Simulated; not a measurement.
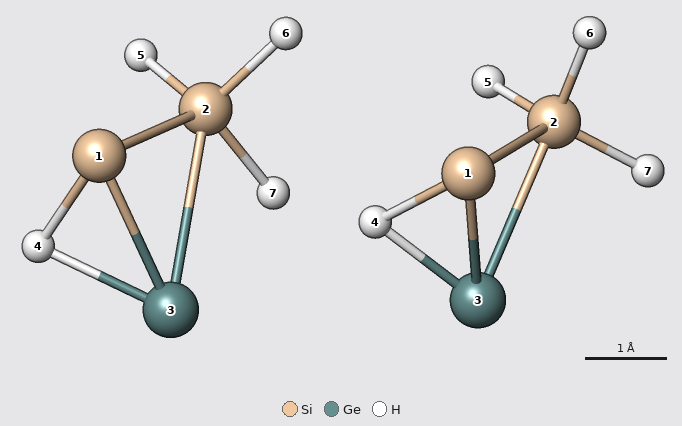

Two geometries of GeSi$_{2}$H$_{4}$, drawn at one scale. One is the start of a relaxation, the other its converged end. The picture is a ball-and-stick view, seen from a free direction.

These are results of RKS PBE-D4/def2-SVP, not measurements. Set-up: force threshold 0.03 eV/Å; at most 250 steps.

Which of the two is the end point?

The left one is the relaxed one. Ge3 moves most after the best rigid fit: 0.53 Å. Largest moves by element: Ge 0.53 Å, H 0.51 Å, Si 0.49 Å. Among the contacts that change: Si1–Si2 2.665 → 2.436 Å, Si2–Ge3 2.547 → 2.720 Å, Ge3–H4 1.681 → 1.829 Å, Si1–Ge3 2.210 → 2.331 Å. Among the angles between lasting bonds that change: Ge3–Si2–H7 92.9° → 68.6°, Si1–Si2–H6 80.5° → 100.4°, Ge3–Si2–H5 109.2° → 125.6°. Over 11 geometry steps the energy falls by 0.436 eV. Largest force component: 1.7 eV/Å at the start, 0.02 eV/Å at the end.

The run behind this (7 atoms in its input) needed 18 s of wall time on 2 threads of Arm Neoverse V2. Launch command: `dft run in.yaml --threads 2 --pin off --events-out ev --progress --plain --max-ram 4352MiB`. The host was shared with other jobs. The program was a development build.
